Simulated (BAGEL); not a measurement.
# triplet C2H3FOSi at 3 levels

We compute a comparison of 3 runs (ROHF/6-31G*, UHF/6-31G*, ROHF/def2-SVP) of triplet C2H3FOSi. 

The results are computed with BAGEL 1.2.2.

### Step 1. Starting point

The species is C2H3FOSi (8 atoms), meant as a triplet with charge 0. SMILES of the parent species: `F[SiH]1C=CO1`. The shape is that of a PBE0-D4/def2-TZVP optimisation. That shape belongs to the parent species and isn't relaxed for this state.

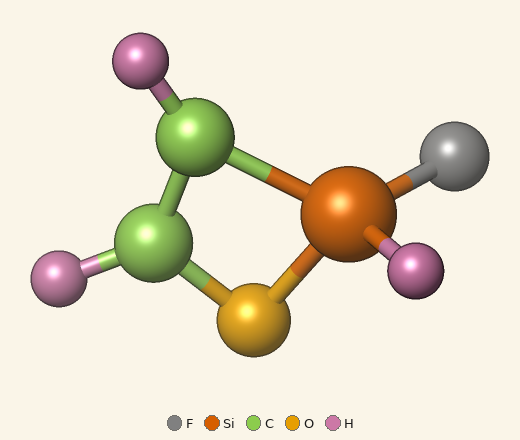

The structure, seen from a chosen angle (fluorine grey, silicon orange, carbon green, oxygen amber, hydrogen pink).

### Step 2. The energy at ROHF/6-31G(d) (density fitting with qzvpp-jkfit, spherical functions) (run 1)

input.json

```json
{ "bagel" : [

{
  "title" : "molecule",
  "basis" : "6-31gs.json",
  "df_basis" : "qzvpp-jkfit",
  "angstrom" : true,
  "geometry" : [
    { "atom" : "F", "xyz" : [      -1.631300,       1.279000,       1.085500 ] },
    { "atom" : "Si", "xyz" : [      -0.441700,       0.896500,       0.111400 ] },
    { "atom" : "C", "xyz" : [       0.771800,      -0.378900,       0.565700 ] },
    { "atom" : "C", "xyz" : [       0.210300,      -1.035800,      -0.463100 ] },
    { "atom" : "O", "xyz" : [      -0.866200,      -0.335000,      -0.980200 ] },
    { "atom" : "H", "xyz" : [      -0.036800,       2.141800,      -0.566900 ] },
    { "atom" : "H", "xyz" : [       1.632000,      -0.653600,       1.150700 ] },
    { "atom" : "H", "xyz" : [       0.453900,      -1.971300,      -0.959100 ] }
  ]
},

{
  "title" : "rohf",
  "nopen" : 2
},

{
  "title" : "print",
  "file" : "orbitals.molden",
  "orbitals" : true
}

]}
```

The basis set 6-31G* is read from a file made from the Basis Set Exchange's data (not shown).

Launch:

```console
BAGEL_NUM_THREADS=1 BAGEL input.json > input.out
```

Log:

```text
* using 1 threads per process

  ===============================================================
  ===============================================================

  *** Geometry ***

  { "atom" : "F", "xyz" : [     -3.082710,      2.416960,      2.051298 ] },
  { "atom" : "Si", "xyz" : [     -0.834692,      1.694139,      0.210515 ] },
  { "atom" : "C", "xyz" : [      1.458491,     -0.716017,      1.069018 ] },
  { "atom" : "C", "xyz" : [      0.397409,     -1.957378,     -0.875132 ] },
  { "atom" : "O", "xyz" : [     -1.636881,     -0.633058,     -1.852310 ] },
  { "atom" : "H", "xyz" : [     -0.069542,      4.047415,     -1.071286 ] },
  { "atom" : "H", "xyz" : [      3.084033,     -1.235125,      2.174508 ] },
  { "atom" : "H", "xyz" : [      0.857747,     -3.725217,     -1.812436 ] },

  Number of auxiliary basis functions:      486

  Since a DF basis is specified, we compute 2- and 3-index integrals:
    o Being stored without compression. Storage requirement is 0.025 GB

  Number of basis functions:       80
  Number of electrons      :       46

    * METHOD: MOLECULE                             0.21

  *** Open-shell HF ***

  === Nuclear Repulsion ===
   228.8301131195

      * DIIS with orbital gradients will be used.

  === ROHF iteration (6-31gs.json) ===
      0       -540.37878568          0.04144492           0.13
      1       -540.52838720          0.02717468           0.13
      2       -540.57383614          0.01841177           0.13
      3       -540.61269529          0.00172113           0.13
      4       -540.61340011          0.00099986           0.13
      5       -540.61386985          0.00049073           0.13
      6       -540.61408947          0.00027638           0.13
      7       -540.61417864          0.00013339           0.13
      8       -540.61421175          0.00006572           0.14
      9       -540.61422594          0.00004172           0.13
     10       -540.61422802          0.00002366           0.13
     11       -540.61422801          0.00000903           0.13
     12       -540.61422769          0.00000410           0.14
     13       -540.61422736          0.00000186           0.13
     14       -540.61422724          0.00000114           0.13
     15       -540.61422723          0.00000053           0.13
     16       -540.61422722          0.00000026           0.13
     17       -540.61422725          0.00000015           0.13
     18       -540.61422726          0.00000010           0.13
     19       -540.61422726          0.00000005           0.13
     20       -540.61422726          0.00000003           0.13
     21       -540.61422726          0.00000002           0.13
     22       -540.61422726          0.00000001           0.13
    * SCF iteration converged.

    * S^2 (ROHF) is 2.0000

    * Permanent dipole moment:
           (   -1.006141,     0.017209,    -0.238946) a.u.

    * METHOD: ROHF                                 3.19

    * METHOD: PRINT                                0.01

  ===============================================================
```

It took 3.6 s on 1 thread of Arm Neoverse V2, shared host; peak memory 0.11 GiB.

### Step 3. The energy at UHF/6-31G(d) (density fitting with qzvpp-jkfit, spherical functions) (run 2)

calc.json

```json
{ "bagel" : [

{
  "title" : "molecule",
  "basis" : "6-31gs.json",
  "df_basis" : "qzvpp-jkfit",
  "angstrom" : true,
  "geometry" : [
    { "atom" : "F", "xyz" : [      -1.631300,       1.279000,       1.085500 ] },
    { "atom" : "Si", "xyz" : [      -0.441700,       0.896500,       0.111400 ] },
    { "atom" : "C", "xyz" : [       0.771800,      -0.378900,       0.565700 ] },
    { "atom" : "C", "xyz" : [       0.210300,      -1.035800,      -0.463100 ] },
    { "atom" : "O", "xyz" : [      -0.866200,      -0.335000,      -0.980200 ] },
    { "atom" : "H", "xyz" : [      -0.036800,       2.141800,      -0.566900 ] },
    { "atom" : "H", "xyz" : [       1.632000,      -0.653600,       1.150700 ] },
    { "atom" : "H", "xyz" : [       0.453900,      -1.971300,      -0.959100 ] }
  ]
},

{ "title" : "uhf", "nopen" : 2 },

{ "title" : "print", "file" : "orbitals.molden", "orbitals" : true }

]}
```

The basis set 6-31G* is read from a file made from the Basis Set Exchange's data (not shown).

Launch:

```console
BAGEL_NUM_THREADS=1 BAGEL calc.json > calc.out
```

Log:

```text
* using 1 threads per process

  ===============================================================
  ===============================================================

  *** Geometry ***

  { "atom" : "F", "xyz" : [     -3.082710,      2.416960,      2.051298 ] },
  { "atom" : "Si", "xyz" : [     -0.834692,      1.694139,      0.210515 ] },
  { "atom" : "C", "xyz" : [      1.458491,     -0.716017,      1.069018 ] },
  { "atom" : "C", "xyz" : [      0.397409,     -1.957378,     -0.875132 ] },
  { "atom" : "O", "xyz" : [     -1.636881,     -0.633058,     -1.852310 ] },
  { "atom" : "H", "xyz" : [     -0.069542,      4.047415,     -1.071286 ] },
  { "atom" : "H", "xyz" : [      3.084033,     -1.235125,      2.174508 ] },
  { "atom" : "H", "xyz" : [      0.857747,     -3.725217,     -1.812436 ] },

  Number of auxiliary basis functions:      486

  Since a DF basis is specified, we compute 2- and 3-index integrals:
    o Being stored without compression. Storage requirement is 0.025 GB

  Number of basis functions:       80
  Number of electrons      :       46

    * METHOD: MOLECULE                             0.21

  *** Open-shell HF ***

  === Nuclear Repulsion ===
   228.8301131195

      * DIIS with orbital gradients will be used.

  === UHF iteration (6-31gs.json) ===
      0       -540.37878568          0.04144492           0.13
      1       -540.53637207          0.02706087           0.12
      2       -540.58422838          0.01812043           0.12
      3       -540.62154248          0.00159401           0.13
      4       -540.62253930          0.00087078           0.12
      5       -540.62298196          0.00043024           0.12
      6       -540.62320234          0.00025662           0.13
      7       -540.62328231          0.00012394           0.12
      8       -540.62329680          0.00005043           0.13
      9       -540.62329988          0.00002949           0.13
     10       -540.62330072          0.00001509           0.13
     11       -540.62330102          0.00000530           0.13
     12       -540.62330105          0.00000248           0.12
     13       -540.62330106          0.00000130           0.13
     14       -540.62330107          0.00000072           0.13
     15       -540.62330107          0.00000036           0.13
     16       -540.62330107          0.00000020           0.12
     17       -540.62330107          0.00000013           0.12
     18       -540.62330107          0.00000006           0.13
     19       -540.62330107          0.00000003           0.13
     20       -540.62330107          0.00000001           0.13
     21       -540.62330107          0.00000001           0.13
    * SCF iteration converged.

    * S^2 (UHF) is 2.0236

    * Permanent dipole moment:
           (   -0.985641,     0.002551,    -0.230209) a.u.

    * METHOD: UHF                                  2.94

    * METHOD: PRINT                                0.01

  ===============================================================
```

Wall time 3.6 s (1 thread of Arm Neoverse V2, shared host); peak memory 0.11 GiB.

### Step 4. The energy at ROHF/def2-SVP (density fitting with qzvpp-jkfit) (run 3)

input.json

```json
{ "bagel": [

{
  "title": "molecule",
  "basis": "svp",
  "df_basis": "qzvpp-jkfit",
  "angstrom": true,
  "geometry": [
    { "atom": "F", "xyz": [      -1.631300,       1.279000,       1.085500 ] },
    { "atom": "Si", "xyz": [      -0.441700,       0.896500,       0.111400 ] },
    { "atom": "C", "xyz": [       0.771800,      -0.378900,       0.565700 ] },
    { "atom": "C", "xyz": [       0.210300,      -1.035800,      -0.463100 ] },
    { "atom": "O", "xyz": [      -0.866200,      -0.335000,      -0.980200 ] },
    { "atom": "H", "xyz": [      -0.036800,       2.141800,      -0.566900 ] },
    { "atom": "H", "xyz": [       1.632000,      -0.653600,       1.150700 ] },
    { "atom": "H", "xyz": [       0.453900,      -1.971300,      -0.959100 ] }
  ]
},

{
  "title": "rohf",
  "nopen": 2
},

{
  "title": "print",
  "file": "orbitals.molden",
  "orbitals": true
}

]}
```

Launch:

```console
BAGEL_NUM_THREADS=1 BAGEL input.json > input.out
```

Log:

```text
* using 1 threads per process

  ===============================================================
  ===============================================================

  *** Geometry ***

  { "atom" : "F", "xyz" : [     -3.082710,      2.416960,      2.051298 ] },
  { "atom" : "Si", "xyz" : [     -0.834692,      1.694139,      0.210515 ] },
  { "atom" : "C", "xyz" : [      1.458491,     -0.716017,      1.069018 ] },
  { "atom" : "C", "xyz" : [      0.397409,     -1.957378,     -0.875132 ] },
  { "atom" : "O", "xyz" : [     -1.636881,     -0.633058,     -1.852310 ] },
  { "atom" : "H", "xyz" : [     -0.069542,      4.047415,     -1.071286 ] },
  { "atom" : "H", "xyz" : [      3.084033,     -1.235125,      2.174508 ] },
  { "atom" : "H", "xyz" : [      0.857747,     -3.725217,     -1.812436 ] },

  Number of auxiliary basis functions:      486

  Since a DF basis is specified, we compute 2- and 3-index integrals:
    o Being stored without compression. Storage requirement is 0.031 GB

  Number of basis functions:       89
  Number of electrons      :       46

    * METHOD: MOLECULE                             0.20

  *** Open-shell HF ***

  === Nuclear Repulsion ===
   228.8301131195

      * DIIS with orbital gradients will be used.

  === ROHF iteration (svp) ===
      0       -540.10614941          0.03553565           0.15
      1       -540.26404276          0.02198470           0.15
      2       -540.30646444          0.01395895           0.15
      3       -540.33547514          0.00168126           0.14
      4       -540.33643125          0.00097527           0.15
      5       -540.33707924          0.00053381           0.14
      6       -540.33741101          0.00031897           0.14
      7       -540.33754916          0.00016114           0.14
      8       -540.33759674          0.00007348           0.14
      9       -540.33761795          0.00004628           0.14
     10       -540.33761988          0.00002623           0.14
     11       -540.33762059          0.00001013           0.14
     12       -540.33761925          0.00000432           0.14
     13       -540.33761886          0.00000212           0.14
     14       -540.33761869          0.00000126           0.14
     15       -540.33761867          0.00000066           0.14
     16       -540.33761865          0.00000036           0.14
     17       -540.33761868          0.00000021           0.14
     18       -540.33761869          0.00000013           0.14
     19       -540.33761869          0.00000007           0.15
     20       -540.33761870          0.00000004           0.15
     21       -540.33761870          0.00000002           0.15
     22       -540.33761870          0.00000001           0.14
     23       -540.33761870          0.00000001           0.15
    * SCF iteration converged.

    * S^2 (ROHF) is 2.0000

    * Permanent dipole moment:
           (   -1.007931,     0.011867,    -0.232160) a.u.

    * METHOD: ROHF                                 3.63

    * METHOD: PRINT                                0.01

  ===============================================================
```

Run time: 4.2 s. Hardware: 1 thread of Arm Neoverse V2, shared host; peak memory 0.12 GiB.

### Step 5. The series

| run | level | energy (Eh) | dipole moment (D) | ⟨S²⟩ | wall time |
| --- | --- | --- | --- | --- | --- |
| 1 | ROHF/6-31G* (density fitting with qzvpp-jkfit, spherical functions) | -540.614227 | 2.63 | 2.000 | 3.6 s |
| 2 | UHF/6-31G* (density fitting with qzvpp-jkfit, spherical functions) | -540.623301 | 2.57 | 2.024 | 3.6 s |
| 3 | ROHF/def2-SVP (density fitting with qzvpp-jkfit) | -540.337619 | 2.63 | 2.000 | 4.2 s |

### Step 6. Summary of results

```
            quantity          value
 run 3: total energy  -540.33762 Eh
run 3: dipole moment         2.63 D
         run 3: ⟨S²⟩          2.000
```

What this shows: The dipole moment (its size) runs from 2.57 D (UHF/6-31G*) to 2.63 D (ROHF/def2-SVP). The two ends differ in method and basis. All runs together took 11 s, the longest 4.2 s.
